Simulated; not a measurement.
## Electronic structure of C$_{3}$H$_{7}$F···CH$_{3}$O (charge −1) in real space

Input file:

```
crystal:
  periodic: [false, false, false]
  atoms:
    - {symbol: F, position_ang: [-1.528722, -0.060352, 2.569100]}
    - {symbol: C, position_ang: [-0.481466, 0.079354, 1.615027]}
    - {symbol: C, position_ang: [-0.782030, 1.223730, 0.690230]}
    - {symbol: C, position_ang: [-0.280690, -1.210826, 0.874928]}
    - {symbol: O, position_ang: [1.611565, 0.241736, -1.017293]}
    - {symbol: C, position_ang: [1.182288, -0.050045, -2.252239]}
    - {symbol: H, position_ang: [0.410336, 0.307755, 2.209426]}
    - {symbol: H, position_ang: [-0.867869, 2.168156, 1.235444]}
    - {symbol: H, position_ang: [-1.717139, 1.038555, 0.151924]}
    - {symbol: H, position_ang: [0.050163, 1.254263, -0.036045]}
    - {symbol: H, position_ang: [-0.018038, -2.025477, 1.556040]}
    - {symbol: H, position_ang: [-1.191266, -1.482151, 0.331452]}
    - {symbol: H, position_ang: [0.533554, -1.016930, 0.149234]}
    - {symbol: H, position_ang: [0.422073, -0.886548, -2.309261]}
    - {symbol: H, position_ang: [0.673366, 0.798034, -2.796138]}
    - {symbol: H, position_ang: [1.983975, -0.379255, -2.971827]}
basis:
  gaussian: {orbitals: "def2-TZVPPD.json"}
total_charge: -1
hamiltonian: {xc: pbe0, dispersion: d4}
output: {orbitals: {seedname: orbitals}}
```

Launched as:

```sh
dft run in.yaml --threads 2 --pin off --events-out ev --progress --plain --max-ram 20480MiB --backend cuda --devices 0, --max-vram 18GiB
```

The reactant side of a reaction path; geometry: PBE0-D4/def2-TZVP.

Level of theory: RKS PBE0-D4/def2-TZVPPD.

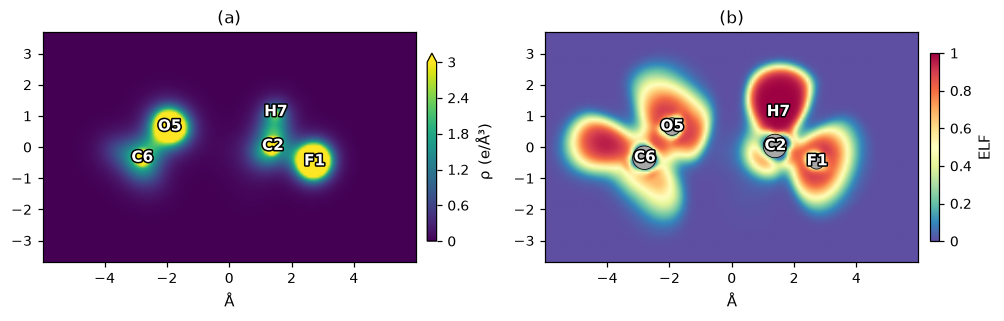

Figure 1. (a) electron density; (b) electron localisation function on the plane of atoms F1, C2 and H7. Grey discs cover the atomic cores in the ELF map.

### Read the bonding off the picture.

- Atoms in the plane: F, C, O and H.
- C–O (1.34 Å): ρ at the midpoint is about 2.4 e/Å³, with its minimum of 2.2 e/Å³ about 0.5 Å from C; the ELF peaks at about 0.85 between the atoms: a shared but strongly polarised pair.
- C–F (1.42 Å): the density is about 1.8 e/Å³ at the midpoint, with its minimum of 1.5 e/Å³ about 0.5 Å from C; the ELF peaks at about 0.80 between the atoms, as expected for a polar covalent bond.
- C–H (1.10 Å): the density is about 2.1 e/Å³ at the midpoint; the ELF climbs to about 1 towards the hydrogen, as it does in any bond to H; a covalent bond by its length.
- The ELF also peaks beside F1 and O5, away from the bonds: lone-pair regions.

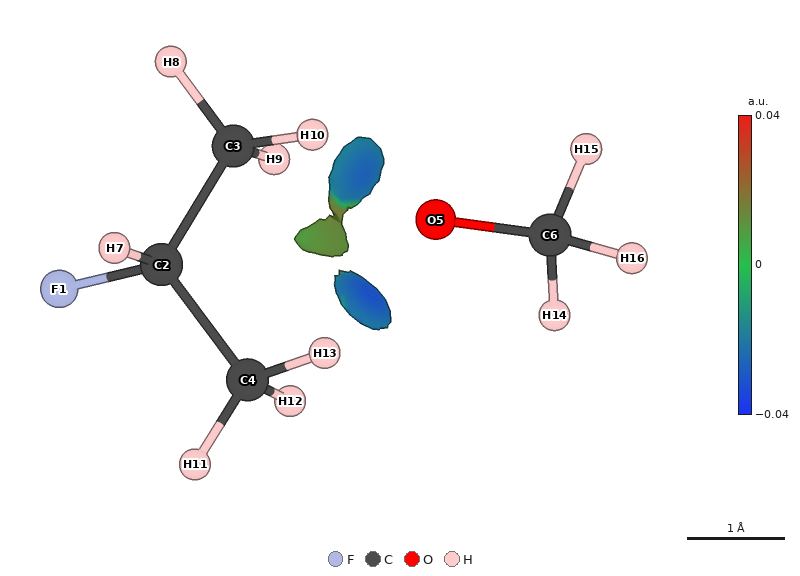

Figure 2. Non-covalent interaction (NCI) plot: the surface where the reduced density gradient is 0.5, for densities under 0.05 a.u., coloured by sign(λ₂)ρ; seen at a tilt.

### Which non-covalent interactions does the plot reveal?

- H10···O5 (2.1 Å): an attractive contact (blue)
- H13···O5 (2.0 Å): an attractive contact (blue)
- Near H10, H13 and O5: mostly steric crowding (olive to red)

Time and hardware: the PBE0-D4/def2-TZVPPD run behind this (16 atoms in its input) took 2.3 s of wall time on one NVIDIA H100 GPU, with 2 threads (processor not recorded). The GPU was shared with other jobs. The program was a development build.
